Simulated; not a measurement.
# MP2/6-31G(d) (spherical functions) run of C2F6 (hexafluoroethane)

What is the vertical singlet–triplet gap of C2F6 (hexafluoroethane) at MP2/6-31G* (spherical functions)? 

Program for the calculation: unnamed code.

48 further runs of the same task are left out: 10 that didn't finish, 38 set aside as unsound or not needed. Runs told in other sessions of the task aren't counted.

### Step 1. The system as given

C2F6: 8 atoms, total charge 0, spin state singlet. As SMILES, `FC(F)(F)C(F)(F)F`. Geometry: relaxed at PBE0-D4/def2-TZVP.

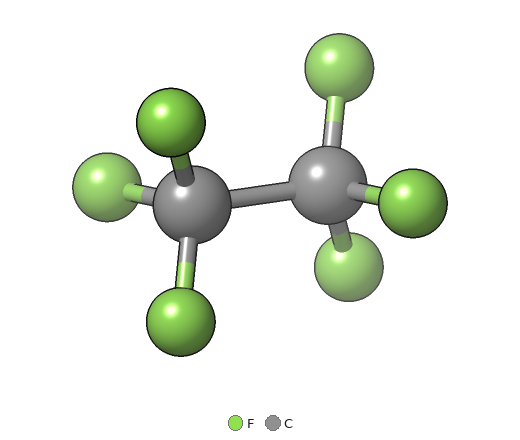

The structure, seen from a chosen angle (fluorine green, carbon grey).

### Step 2. A single-point energy at MP2/6-31G(d) (spherical functions)

run.yaml

```yaml
basis:
  gaussian:
    orbitals: 6-31G_st_-spherical.json
crystal:
  periodic: [false, false, false]
  atoms:
    - {symbol: F, position_ang: [1.065570, -0.767260, 1.152000]}
    - {symbol: C, position_ang: [0.662650, -0.397300, -0.054910]}
    - {symbol: F, position_ang: [1.596070, 0.361280, -0.610920]}
    - {symbol: F, position_ang: [0.478560, -1.476610, -0.801220]}
    - {symbol: C, position_ang: [-0.662670, 0.397270, 0.054890]}
    - {symbol: F, position_ang: [-0.477000, 1.479670, 0.796360]}
    - {symbol: F, position_ang: [-1.068680, 0.762200, -1.152500]}
    - {symbol: F, position_ang: [-1.594500, -0.359250, 0.616310]}
correlation:
  method: mp2
  frozen_orbitals: {C: 1, F: 1}
accuracy: high
```

The basis set 6-31G* is read from a file made from the Basis Set Exchange's data (not shown).

Launch:

```
dft run run.yaml --threads 1 --pin off --max-ram 3480MiB --events-out events.jsonl --progress --plain --runs-dir runs
```

The program printed:

```text
Warning: RAYON_NUM_THREADS=1 ignored (pool sized by the plan → 1); use --threads N
Functional definition: HF
  name "HF"
  exchange = exact_x
  correlation = 0
2589 factors; integrals over basis functions are off by at most 3.2e-9 eV
mean field evaluation 1: about -18289.8950 eV, gradient 5.9e1 eV
mean field evaluation 2: about -18289.9882 eV, gradient 5.9e1 eV
mean field evaluation 4: about -18296.2404 eV, gradient 4.0e0 eV
mean field evaluation 8: about -18296.2974 eV, gradient 2.2e-1 eV
mean field evaluation 16: about -18296.2977 eV, gradient 1.7e-8 eV
mean field -18296.29766282 eV, -672.3765374328 hartree, gradient 1.7e-8 eV, S^2 0.000000; 0 other end points of the search recorded, 0 dependent functions left out
8 core orbitals not correlated: weight in the atoms' cores, before any rotation towards them, 1.000 or more for the frozen orbitals, at most 0.000 for the correlated occupied ones
reference -18296.29766282 eV, -672.3765374328 hartree; 25, 25 occupied and 79, 79 virtual orbitals, 2589 factors
second order -34.18530507 eV of doubles, -0.00000000 eV of singles
Total energy: -18330.48296789 eV, -673.6328242224 hartree
```

Run time: 8.1 s. Hardware: 1 thread of Arm Neoverse V1, shared host; peak memory 0.42 GiB.

### Step 3. The triplet

in.yaml

```yaml
crystal:
  periodic: [false, false, false]
  atoms:
    - {symbol: F, position_ang: [1.065570, -0.767260, 1.152000]}
    - {symbol: C, position_ang: [0.662650, -0.397300, -0.054910]}
    - {symbol: F, position_ang: [1.596070, 0.361280, -0.610920]}
    - {symbol: F, position_ang: [0.478560, -1.476610, -0.801220]}
    - {symbol: C, position_ang: [-0.662670, 0.397270, 0.054890]}
    - {symbol: F, position_ang: [-0.477000, 1.479670, 0.796360]}
    - {symbol: F, position_ang: [-1.068680, 0.762200, -1.152500]}
    - {symbol: F, position_ang: [-1.594500, -0.359250, 0.616310]}
basis:
  gaussian:
    orbitals: 6-31G_st_-spherical.json
magnetization:
  spin_polarized: true
  initial_magnetization: 2
correlation:
  method: mp2
  frozen_orbitals: {C: 1, F: 1}
accuracy: high
```

The basis set 6-31G* is read from a file made from the Basis Set Exchange's data (not shown).

Launch:

```
dft run in.yaml --threads 1 --pin off --max-ram 3480MiB --events-out events.jsonl --progress --plain --runs-dir runs
```

The program printed:

```text
Warning: RAYON_NUM_THREADS=1 ignored (pool sized by the plan → 1); use --threads N
[... 4 set-up lines as earlier in the session ...]
2589 factors; integrals over basis functions are off by at most 3.2e-9 eV
mean field evaluation 1: about -18277.2729 eV, gradient 4.0e1 eV
mean field evaluation 2: about -18277.2863 eV, gradient 4.0e1 eV
mean field evaluation 4: about -18283.1044 eV, gradient 3.6e0 eV
mean field evaluation 8: about -18283.2111 eV, gradient 2.1e-1 eV
mean field evaluation 16: about -18283.2122 eV, gradient 8.6e-3 eV
mean field evaluation 32: about -18283.2164 eV, gradient 1.9e-5 eV
mean field evaluation 64: about -18283.2163 eV, gradient 1.7e-7 eV
mean field -18283.21637686 eV, -671.8958090406 hartree, gradient 2.7e-8 eV, S^2 2.015765; 6 other end points of the search recorded, 0 dependent functions left out
8 core orbitals not correlated: weight in the atoms' cores, before any rotation towards them, 1.000 or more for the frozen orbitals, at most 0.000 for the correlated occupied ones
reference -18283.21637686 eV, -671.8958090406 hartree; 26, 24 occupied and 78, 80 virtual orbitals, 2589 factors
second order -35.26239434 eV of doubles, -0.00000000 eV of singles
Total energy: -18318.47877121 eV, -673.1916781310 hartree
```

Run time: 54 s. Hardware: 1 thread of Arm Neoverse V1, shared host; peak memory 0.56 GiB.

### Step 4. What came out

At MP2/6-31G* (spherical functions), 8 core orbitals frozen:

| quantity | value |
| --- | --- |
| singlet: total energy | -673.63282 Eh |
| singlet: correlation energy (8 core orbitals frozen) | -1256.3 mEh |
| triplet: total energy | -673.19168 Eh |
| triplet: correlation energy (8 core orbitals frozen) | -1295.9 mEh |
| triplet: ⟨S²⟩ of the reference determinant | 2.016 |
| vertical energy of the triplet above the singlet | 12.004 eV |

**Reading.** At this shape the triplet lies 12.00 eV (277 kcal/mol) above the singlet.
